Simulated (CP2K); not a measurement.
# PM6 run of AlH3 (SMILES [AlH3])

What is the vertical electron affinity of AlH3 at PM6? 

Program for the calculation: CP2K 2026.2.

4 further runs of the same task are left out: 2 that didn't finish, 2 set aside as unsound or not needed.

### Step 1. The molecule

The species is AlH3 (4 atoms), meant as a singlet with charge 0. As SMILES, `[AlH3]`. The coordinates come from a PBE0-D4/def2-TZVP relaxation.

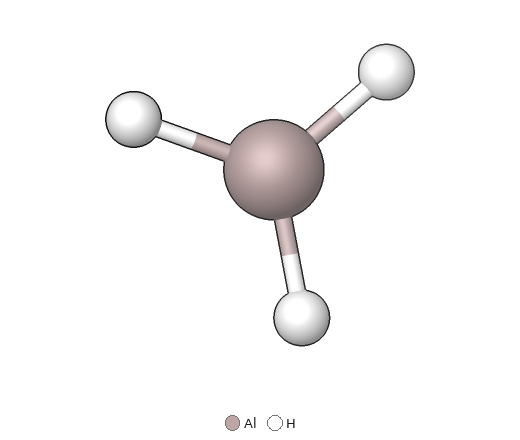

The structure, seen from a chosen angle (aluminium light grey, hydrogen white).

### Step 2. The energy at PM6

Contents of molecule.xyz:

```xyz
4

Al     0.013700    -0.014800    -0.005100
H      0.633200     0.670900     1.283600
H     -1.340800    -0.832000     0.105100
H      0.749400     0.115700    -1.403900
```

Contents of mol.inp:

```
&GLOBAL
   PROJECT mol
   RUN_TYPE ENERGY
   PRINT_LEVEL MEDIUM
&END GLOBAL

&FORCE_EVAL
   METHOD QS
   &DFT
      CHARGE 0
      MULTIPLICITY 1
      &QS
         METHOD PM6
         EPS_DEFAULT 1.0E-10
         &SE
            &COULOMB
               CUTOFF [angstrom] 50
               RC_RANGE [angstrom] 0
            &END COULOMB
            &EXCHANGE
               CUTOFF [angstrom] 50
               RC_RANGE [angstrom] 0
            &END EXCHANGE
         &END SE
      &END QS
      &POISSON
         PERIODIC NONE
         POISSON_SOLVER ANALYTIC
      &END POISSON
      &SCF
         SCF_GUESS ATOMIC
         EPS_SCF 1.0E-07
         MAX_SCF 100
         ADDED_MOS 2
         &DIAGONALIZATION
            ALGORITHM STANDARD
         &END DIAGONALIZATION
         &MIXING
            METHOD DIRECT_P_MIXING
            ALPHA 0.4
         &END MIXING
      &END SCF
      &PRINT
         &MOMENTS
            PERIODIC F
            REFERENCE COM
            MAX_MOMENT 1
         &END MOMENTS
         &MO ON
            ENERGIES T
            OCCUPATION_NUMBERS T
            NDIGITS 6
            &EACH
               QS_SCF 0
            &END EACH
            ADD_LAST NUMERIC
         &END MO
         &HIRSHFELD OFF
         &END HIRSHFELD
      &END PRINT
   &END DFT
   &SUBSYS
      &CELL
         ABC [angstrom] 12.1 11.5 12.7
         PERIODIC NONE
      &END CELL
      &TOPOLOGY
         COORD_FILE_NAME molecule.xyz
         COORD_FILE_FORMAT XYZ
         &CENTER_COORDINATES
         &END CENTER_COORDINATES
      &END TOPOLOGY
   &END SUBSYS
&END FORCE_EVAL
```

Run with:

```
OMP_NUM_THREADS=1 cp2k.psmp -i mol.inp -o mol.out
```

Log:

```text
CP2K| version string:                                       CP2K version 2026.2
[...]
 GLOBAL| Method name                                                        CP2K
[...]
 GLOBAL| Run type                                                         ENERGY
[...]
                             - Atoms:                                          4
[...]
                             - Spherical basis functions:                     12
[...]
 Number of electrons:                                                          6
[...]
     1 P_Mix/Diag. 0.40E+00    0.0     0.69660553        -1.6167733766 -1.62E+00
[...]
    13 DIIS/Diag.  0.57E-08    0.0     6.5930E-09        -3.2443674744 -3.52E-12
  *** SCF run converged in    13 steps ***
  Core-core repulsion energy [eV]:                             87.98801739674855
  Core Hamiltonian energy [eV]:                              -127.57042049687774
  Two-electron integral energy [eV]:                          -97.40265123477752
  Electronic energy [eV]:                                    -176.27174611426651
  Total energy [eV]:                                          -88.28372871751796
  Atomic reference energy [eV]:                                92.02798051310079
  Heat of formation [kcal/mol]:                                86.34450446777056
[...]
 SE_DIPOLE| Moment [Debye]          0.00080043      -0.00116748       0.00012165
 SE_DIPOLE| Derivative [a.u.]       0.00000000       0.00000000       0.00000000
 ENERGY| Total FORCE_EVAL ( QS ) energy [hartree]             -3.244367474396086
[...]
```

Wall time 0.22 s (1 thread of Arm Neoverse V2, shared host).

### Step 3. The doublet anion at the same level

molecule.xyz is that of step 2.

Contents of qs.inp:

```
&FORCE_EVAL
  METHOD QS
  &DFT
    CHARGE -1
    MULTIPLICITY 2
    SPIN_POLARIZED T
    &QS
      METHOD PM6
      EPS_DEFAULT 1.0E-10
      &SE
        &COULOMB
          CUTOFF [angstrom] 50
          RC_RANGE [angstrom] 0
        &END COULOMB
        &EXCHANGE
          CUTOFF [angstrom] 50
          RC_RANGE [angstrom] 0
        &END EXCHANGE
      &END SE
    &END QS
    &POISSON
      PERIODIC NONE
      POISSON_SOLVER ANALYTIC
    &END POISSON
    &SCF
      SCF_GUESS ATOMIC
      EPS_SCF 1.0E-07
      MAX_SCF 40
      &OT
        MINIMIZER CG
        PRECONDITIONER FULL_SINGLE_INVERSE
      &END OT
      &OUTER_SCF
        EPS_SCF 1.0E-07
        MAX_SCF 10
      &END OUTER_SCF
    &END SCF
    &PRINT
      &MOMENTS
        PERIODIC F
        REFERENCE COM
        MAX_MOMENT 1
      &END MOMENTS
      &MO_CUBES
        NLUMO 3
        NHOMO -1
        WRITE_CUBE F
      &END MO_CUBES
      &HIRSHFELD OFF
      &END HIRSHFELD
    &END PRINT
  &END DFT
  &SUBSYS
    &CELL
      ABC 12.1 11.5 12.7
      PERIODIC NONE
    &END CELL
    &TOPOLOGY
      COORD_FILE_NAME molecule.xyz
      COORD_FILE_FORMAT XYZ
      &CENTER_COORDINATES
      &END CENTER_COORDINATES
    &END TOPOLOGY
  &END SUBSYS
&END FORCE_EVAL
&GLOBAL
  PROJECT qs
  RUN_TYPE ENERGY
  PRINT_LEVEL MEDIUM
&END GLOBAL
```

Run with:

```
OMP_NUM_THREADS=1 cp2k.psmp -i qs.inp -o qs.out
```

Log:

```text
CP2K| version string:                                       CP2K version 2026.2
[...]
 GLOBAL| Method name                                                        CP2K
[...]
 GLOBAL| Run type                                                         ENERGY
[...]
                             - Atoms:                                          4
[...]
                             - Spherical basis functions:                     12
[...]
 Number of electrons:                                                          4
[...]
     1 OT CG       0.80E-01    0.0     0.22027043        -1.9441171930 -1.94E+00
[...]
     3 OT CG       0.99E+00    0.0     0.00000009        -3.2325156600 -1.17E-12
  *** SCF run converged in     3 steps ***
  Core-core repulsion energy [eV]:                             87.98801739674855
  Core Hamiltonian energy [eV]:                              -146.17150535223919
  Two-electron integral energy [eV]:                          -59.55547297970703
  Electronic energy [eV]:                                    -175.94924184209270
  Total energy [eV]:                                          -87.96122444534417
  Atomic reference energy [eV]:                                92.02798051310079
  Heat of formation [kcal/mol]:                                93.78163025146830
[...]
 SE_DIPOLE| Moment [Debye]         -0.00027039       0.00062559      -0.00032167
 SE_DIPOLE| Derivative [a.u.]       0.00000000       0.00000000       0.00000000
 *** WARNING in qs_scf_post_se.F:140 :: Printing of MO cube files not ***
 *** implemented for Semi-Empirical method.                           ***
 ENERGY| Total FORCE_EVAL ( QS ) energy [hartree]             -3.232515659954238
[...]
```

Run time: 0.77 s. Hardware: 1 thread of Arm Neoverse V2, shared host.

### Step 4. Summary of results

Level: PM6.

| quantity | value |
| --- | --- |
| singlet AlH3: total energy | -3.24437 Eh |
| singlet AlH3: dipole moment | 0.00 D |
| singlet AlH3: HOMO energy | -11.64 eV |
| singlet AlH3: LUMO energy | 0.57 eV |
| singlet AlH3: HOMO–LUMO gap | 12.21 eV |
| singlet AlH3: heat of formation | 86.3 kcal/mol |
| doublet anion: total energy | -3.23252 Eh |
| doublet anion: heat of formation | 93.8 kcal/mol |
| vertical electron affinity (to the doublet anion) | -0.323 eV |

In words: The anion lies 0.32 eV (31.1 kJ/mol) above the neutral: the electron isn't bound at this level.
